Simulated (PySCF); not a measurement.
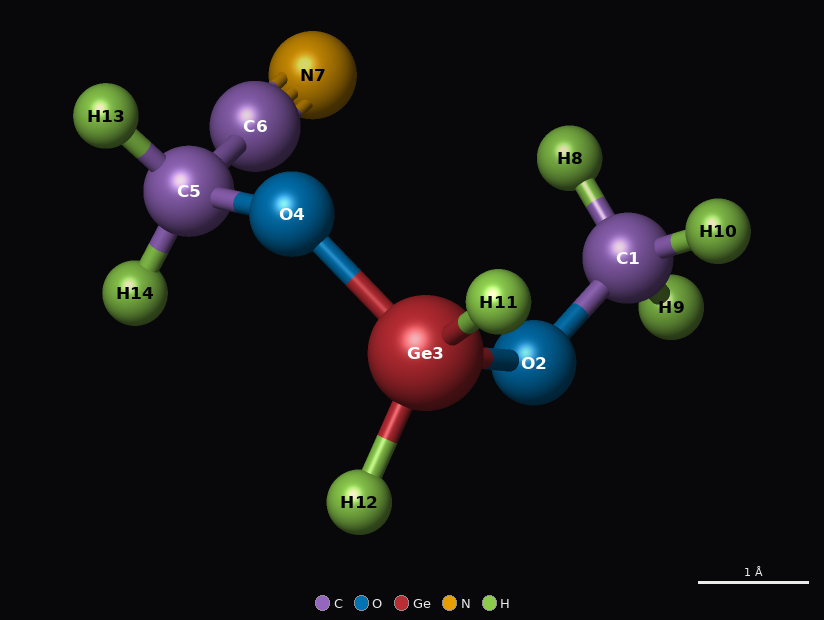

Numbered structure. The computed structure is the end point of a GFN2-xTB optimisation. No frequency run is at hand to confirm it as a minimum.

Give these bond angles: O2–C1–H10, O2–Ge3–O4, O2–Ge3–H11, O2–Ge3–H12, Ge3–O4–C5, O4–Ge3–H11, O4–Ge3–H12, O4–C5–C6, O4–C5–H13, O4–C5–H14, C6–C5–H13, C6–C5–H14.

```csv
angle,degrees
O2–C1–H10,111.2
O2–Ge3–O4,112.7
O2–Ge3–H11,116.7
O2–Ge3–H12,98.6
Ge3–O4–C5,127.7
O4–Ge3–H11,97.4
O4–Ge3–H12,111.9
O4–C5–C6,111.6
O4–C5–H13,107.3
O4–C5–H14,112.1
C6–C5–H13,108.7
C6–C5–H14,108.2
```

The TDDFT CAM-B3LYP/def2-SVPD run behind this (14 atoms in its input) took 1.9 min of wall time on one thread of Intel Xeon at 2.5 GHz, with a peak memory of 0.98 GiB. The host was shared, so the time is rough.
